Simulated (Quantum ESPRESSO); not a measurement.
# 1T-BiTeI, 2 layers, AA stacking, stepped through the field along the normal, part 2 of 4

Wanted: a table for 1T-BiTeI, 2 layers, AA stacking against the field along the normal, and what can be fitted to it.

Quantum ESPRESSO 7.5; plane-wave DFT, PBE, GBRV ultrasoft pseudopotentials.

So far. Step 2 (Relaxing cell and ions of the reference):  The last row is no step: it is a fresh SCF in the final cell with a new plane-wave basis, +0 meV from the row before.

## Step 3: SCF with pw.x, 0 V/Å

The self-consistent run of this member.

Level of this step: plane-wave DFT, PBE, GBRV ultrasoft pseudopotentials (Quantum ESPRESSO 7.5).

Input file m0.scf.in:

```
&control
  prefix = 'm0.scf'
  outdir = './out'
  pseudo_dir = './pseudo'
  calculation = 'scf'
  tprnfor = .true.
  tefield = .true.
  dipfield = .true.
/
&system
  ibrav = 0
  nat = 6
  ntyp = 3
  ecutwfc = 40
  ecutrho = 200
  occupations = 'smearing'
  smearing = 'fd'
  degauss = 0.002
  edir = 3
  emaxpos = 0.97
  eopreg = 0.04
  eamp = 0.0
  nbnd = 34
/
&electrons
  conv_thr = 1e-09
  mixing_beta = 0.4
  electron_maxstep = 120
  mixing_mode = 'plain'
/
ATOMIC_SPECIES
  I   126.9045  i_pbe_v1.uspp.F.UPF
  Bi  208.9804  bi_pbe_v1.uspp.F.UPF
  Te  127.6000  te_pbe_v1.uspp.F.UPF
CELL_PARAMETERS angstrom
  4.34568528800000 0.00000000000000 0.00000000000000
  -2.17284264400000 3.76347385700000 0.00000000000000
  0.00000000000000 0.00000000000000 26.65129627700000
ATOMIC_POSITIONS crystal
  I   0.666666666700 0.333333333300 0.298248842400
  Bi  0.000000000000 0.000000000000 0.376530079000
  Te  0.333333333300 0.666666666700 0.441368918600
  I   0.666666666700 0.333333333300 0.555996538000
  Bi  0.000000000000 0.000000000000 0.634271507800
  Te  0.333333333300 0.666666666700 0.699005126800
K_POINTS automatic
  6 6 1 0 0 0
```

Launch:

```bash
OMP_NUM_THREADS=1 mpirun -n 4 pw.x -nk 2 -in m0.scf.in > m0.scf.out
```

The program printed:

```text
[banner, memory and clock lines left out]
Program PWSCF v.7.5 starts
[citation notice left out]

[...]
bravais-lattice index     =            0
     lattice parameter (alat)  =       8.2122  a.u.
     unit-cell volume          =    2941.4544 (a.u.)^3
     number of atoms/cell      =            6
     number of atomic types    =            3
     number of electrons       =        56.00
     number of Kohn-Sham states=           34
     kinetic-energy cutoff     =      40.0000  Ry
     charge density cutoff     =     200.0000  Ry
     scf convergence threshold =      1.0E-09
     mixing beta               =       0.4000
     number of iterations used =            8  plain     mixing
     Exchange-correlation= SLA  PW   PBE  PBE
                           (   1   4   3   4   0   0   0)

[...]
PseudoPot. # 1 for I  read from file:
     ./pseudo/i_pbe_v1.uspp.F.UPF
     Pseudo is Ultrasoft + core correction, Zval =  7.0
     Generated by new atomic code, or converted to UPF format
     Using radial grid of  893 points,  6 beta functions with:
                l(1) =   0
                l(2) =   0
                l(3) =   1
                l(4) =   1
                l(5) =   2
                l(6) =   2
     Q(r) pseudized with  8 coefficients,  rinner =    1.500   1.500   1.500
                                                       1.500   1.500

     PseudoPot. # 2 for Bi read from file:
     ./pseudo/bi_pbe_v1.uspp.F.UPF
     Pseudo is Ultrasoft + core correction, Zval = 15.0
     Generated by new atomic code, or converted to UPF format
     Using radial grid of  899 points,  6 beta functions with:
                l(1) =   0
                l(2) =   0
                l(3) =   1
                l(4) =   1
                l(5) =   2
                l(6) =   2
     Q(r) pseudized with  6 coefficients,  rinner =    1.000   1.000   1.000
                                                       1.000   1.000

     PseudoPot. # 3 for Te read from file:
     ./pseudo/te_pbe_v1.uspp.F.UPF
     Pseudo is Ultrasoft + core correction, Zval =  6.0
     Generated by new atomic code, or converted to UPF format
     Using radial grid of  891 points,  5 beta functions with:
                l(1) =   0
                l(2) =   0
                l(3) =   1
                l(4) =   1
                l(5) =   2
     Q(r) pseudized with  6 coefficients,  rinner =    1.800   1.800   1.800
                                                       1.800   1.800

     atomic species   valence    mass     pseudopotential
     I                 7.00   126.90450     I ( 1.00)
     Bi               15.00   208.98040     Bi( 1.00)
     Te                6.00   127.60000     Te( 1.00)

     No symmetry found

[...]
number of k points=    20  Fermi-Dirac smearing, width (Ry)=  0.0020
[...]
Dense  grid:   140537 G-vectors     FFT dimensions: (  40,  40, 240)

     Smooth grid:   100775 G-vectors     FFT dimensions: (  36,  36, 216)

     Check: negative core charge=   -0.000003

     Initial potential from superposition of free atoms

     starting charge      53.9993, renormalised to      56.0000

     negative rho (up, down):  9.067E-02 0.000E+00

     Adding external electric field

     Computed dipole along edir(3) :
        Dipole                0.5948 Ry au,          1.5119 Debye
        Dipole field          0.0025 Ry au,

        Potential amp.       -0.2457 Ry
        Total length         48.3491 bohr

     Starting wfcs are   34 randomized atomic wfcs

     per-process dynamical memory:    91.7 Mb

     Self-consistent Calculation

     iteration #  1     ecut=    40.00 Ry     beta= 0.40
     Davidson diagonalization with overlap
     ethr =  1.00E-02,  avg # of iterations =  2.1

     negative rho (up, down):  8.618E-02 0.000E+00

     Adding external electric field

     Computed dipole along edir(3) :
        Dipole               -2.3554 Ry au,         -5.9868 Debye
        Dipole field         -0.0101 Ry au,

        Potential amp.        0.9730 Ry
        Total length         48.3491 bohr

     total energy              =    -554.59863328 Ry
     estimated scf accuracy    <       1.12388344 Ry

     iteration #  2     ecut=    40.00 Ry     beta= 0.40
[...]
negative rho (up, down):  8.522E-02 0.000E+00

[...]
Dipole                0.4852 Ry au,          1.2334 Debye
[...]
total energy              =    -551.28406430 Ry
     estimated scf accuracy    <     128.87960428 Ry

     iteration #  3     ecut=    40.00 Ry     beta= 0.40
[...]
negative rho (up, down):  8.576E-02 0.000E+00

[...]
Dipole                0.6885 Ry au,          1.7501 Debye
[...]
total energy              =    -554.83387711 Ry
     estimated scf accuracy    <       3.46824037 Ry

     iteration #  4     ecut=    40.00 Ry     beta= 0.40
[...]
negative rho (up, down):  8.577E-02 0.000E+00

[...]
Dipole                0.4779 Ry au,          1.2146 Debye
[...]
total energy              =    -554.97551289 Ry
     estimated scf accuracy    <       0.29167656 Ry

     iteration #  5     ecut=    40.00 Ry     beta= 0.40
[...]
negative rho (up, down):  8.580E-02 0.000E+00

[...]
Dipole                0.4125 Ry au,          1.0485 Debye
[...]
total energy              =    -554.98239562 Ry
     estimated scf accuracy    <       0.29381444 Ry

     iteration #  6     ecut=    40.00 Ry     beta= 0.40
[...]
negative rho (up, down):  8.589E-02 0.000E+00

[...]
Dipole                0.3848 Ry au,          0.9780 Debye
[...]
total energy              =    -555.00467283 Ry
     estimated scf accuracy    <       0.02137468 Ry

[...]
iteration # 16     ecut=    40.00 Ry     beta= 0.40
[...]
negative rho (up, down):  8.761E-02 0.000E+00

[...]
Dipole                0.1364 Ry au,          0.3466 Debye
[...]
total energy              =    -555.00430632 Ry
     estimated scf accuracy    <       0.00000008 Ry

     iteration # 17     ecut=    40.00 Ry     beta= 0.40
[...]
negative rho (up, down):  8.761E-02 0.000E+00

[...]
Dipole                0.1363 Ry au,          0.3463 Debye
[...]
total energy              =    -555.00430633 Ry
     estimated scf accuracy    <          7.5E-09 Ry

     iteration # 18     ecut=    40.00 Ry     beta= 0.40
[...]
negative rho (up, down):  8.761E-02 0.000E+00

[...]
Dipole                0.1363 Ry au,          0.3465 Debye
[...]
total energy              =    -555.00430633 Ry
     estimated scf accuracy    <          2.4E-09 Ry

     iteration # 19     ecut=    40.00 Ry     beta= 0.40
[...]
negative rho (up, down):  8.761E-02 0.000E+00

[...]
Dipole                0.1364 Ry au,          0.3466 Debye
[...]
End of self-consistent calculation

          k = 0.0000 0.0000 0.0000 ( 12575 PWs)   bands (ev):

   -22.7115 -22.7115 -22.7044 -22.6991 -22.6991 -22.3088 -22.3088 -22.3059
   -22.2991 -22.2991 -12.8912 -12.4338 -11.5297 -11.0538  -8.3077  -7.8733
    -2.3029  -1.4711  -1.2730  -1.2730  -0.8017  -0.8017  -0.7426  -0.6087
    -0.6087  -0.1841  -0.1841   0.0941   1.5086   1.8919   2.0681   2.0681
     2.4894   2.4894

          k = 0.0000 0.1925 0.0000 ( 12578 PWs)   bands (ev):

   -22.7132 -22.7080 -22.7024 -22.7009 -22.6994 -22.3108 -22.3055 -22.3036
   -22.3008 -22.2991 -12.6985 -12.2357 -11.4077 -10.9435  -8.4858  -8.0800
    -2.7457  -2.1477  -2.0587  -1.6825  -1.5760  -1.3487  -1.2286  -0.6884
    -0.6421  -0.2569  -0.2228   0.2039   1.8165   2.3441   2.4312   2.6571
     2.8591   3.1092

[...]
the Fermi energy is     0.8480 ev

!    total energy              =    -555.00430633 Ry
     estimated scf accuracy    <          1.3E-10 Ry
     smearing contrib. (-TS)   =      -0.00000000 Ry
     internal energy E=F+TS    =    -555.00430633 Ry

     The total energy is F=E-TS. E is the sum of the following terms:
     one-electron contribution =   -1680.17159799 Ry
     hartree contribution      =     855.92456638 Ry
     xc contribution           =    -254.85591070 Ry
     ewald contribution        =     524.09855652 Ry
     electric field correction =       0.00007946 Ry

     convergence has been achieved in  19 iterations

     negative rho (up, down):  8.761E-02 0.000E+00

     Forces acting on atoms (cartesian axes, Ry/au):

     atom    1 type  1   force =     0.00000006    0.00000000   -0.00354188
     atom    2 type  2   force =     0.00000004   -0.00000005   -0.00249650
     atom    3 type  3   force =     0.00000002    0.00000002   -0.00011548
     atom    4 type  1   force =     0.00000003    0.00000003    0.00062056
     atom    5 type  2   force =    -0.00000020    0.00000000    0.00151475
     atom    6 type  3   force =     0.00000005    0.00000000    0.00401855

     Total force =     0.006133     Total SCF correction =     0.000028

[...]
```

It took 1.8 min on 4 MPI ranks of Arm Neoverse V1, shared host; peak memory 0.89 GiB; 7.3 min of CPU time.

Numbers from this step:

* free energy: -7551.2183 eV
* Fermi energy: 0.848 eV
* dipole along the normal: 0.07216 e·Å
* valence top, on the run's zero: 0.2039 eV
* conduction bottom, on the run's zero: 1.509 eV
* gap by band count: 1.305 eV

## Step 4: Electrostatic potential, 0 V/Å

plot_num = 11 writes the bare and Hartree potential, from which vacuum levels or, in a crystal, the mean potential are read.

Input file m0.pot.in:

```
&inputpp
  prefix = 'm0.scf'
  outdir = './out'
  filplot = 'm0.pot.dat'
  plot_num = 11
/
```

Launch:

```bash
OMP_NUM_THREADS=1 mpirun -n 4 pp.x -in m0.pot.in > m0.pot.out
```

The program printed:

```text
[banner, memory and clock lines left out]
Program POST-PROC v.7.5 starts

          URL

     ./out/m0.scf.save/

     IMPORTANT: XC functional enforced from input :
     Exchange-correlation= PBE
                           (   1   4   3   4   0   0   0)
     Any further DFT definition will be discarded
     Please, verify this is what you really want

     Check: negative core charge=   -0.000003

     negative rho (up, down):  8.761E-02 0.000E+00

     Adding external electric field

     Computed dipole along edir(3) :
        Dipole                0.1364 Ry au,          0.3466 Debye
        Dipole field          0.0006 Ry au,

        Potential amp.       -0.0563 Ry
        Total length         48.3491 bohr

     Calling punch_plot, plot_num =  11

     Adding external electric field

     Computed dipole along edir(3) :
        Dipole                0.1364 Ry au,          0.3466 Debye
        Dipole field          0.0006 Ry au,

        Potential amp.       -0.0563 Ry
        Total length         48.3491 bohr

     Writing data to file  m0.pot.dat
     Message from routine chdens:
     namelist plot not found or invalid, exiting
```

It took 1.4 s on 4 MPI ranks; peak memory 0.15 GiB; 5.4 s of CPU time.

This step gave:

* slope of the potential above: 9.56e-5 eV/Å
* upper vacuum line continued to the top atoms, over the valence top: 5.154 eV
* slope of the potential below: -3.83e-5 eV/Å
* lower vacuum line continued to the bottom atoms, over the valence top: 5.953 eV
* vacuum level at the upper face over the valence top of the mesh: 5.154 eV
* vacuum level at the lower face over the valence top of the mesh: 5.953 eV

The potential energy, planar mean oscillates, so the rows of the table below give means over windows of 2.78 Å about each position, cut where the curve ends. Its maxima inside the range that stand out by 2 % of the span (Å: eV): 9.0: 0.320, 11.8: 16.3, 13.3: 4.39, 15.9: -0.157, 18.7: 15.9. Its minima: 8.0: -9.39, 10.0: -11.2, 12.7: 2.80, 14.9: -9.85, 16.9: -11.7, 19.5: 2.47.

Electrostatic potential energy of an electron, with the sawtooth; zero at the highest filled level of the SCF mesh. Table of potential energy, planar mean by z; means over each step:

```
z (Å)  potential energy, planar mean (eV)
 1.39                                5.94
 4.17                                5.95
 6.95                               0.192
 9.73                               -4.84
12.51                                7.45
15.29                               -4.77
18.07                                2.24
20.85                                4.65
23.63                                5.15
26.41                                5.27
```

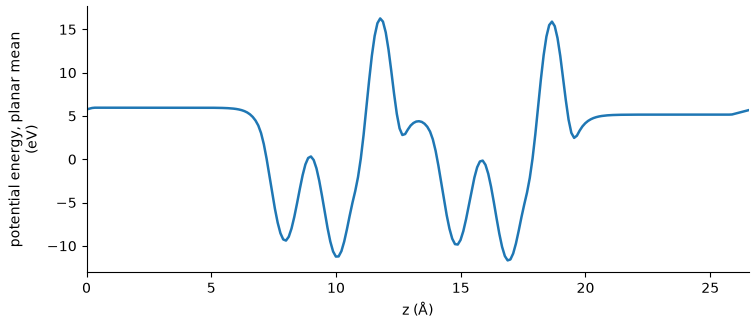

Potential energy, planar mean against z.

(Continued in part 3 of 4.)

[Logs are printed without paths, hosts, clocks, repeated set-up lines and the standing remarks that a program may print on its own settings, such as how far it seeks lower states.]

[Hosts, paths, dates, database ids (printed as entryN), source tags and the programs' standing remarks are cut or masked in the printed files.]

[Maps of the electrostatic potential energy from the unnamed code leave out the sawtooth potential of an applied field or a dipole correction, so their vacuum need not be flat; planar profiles and work functions include it.]
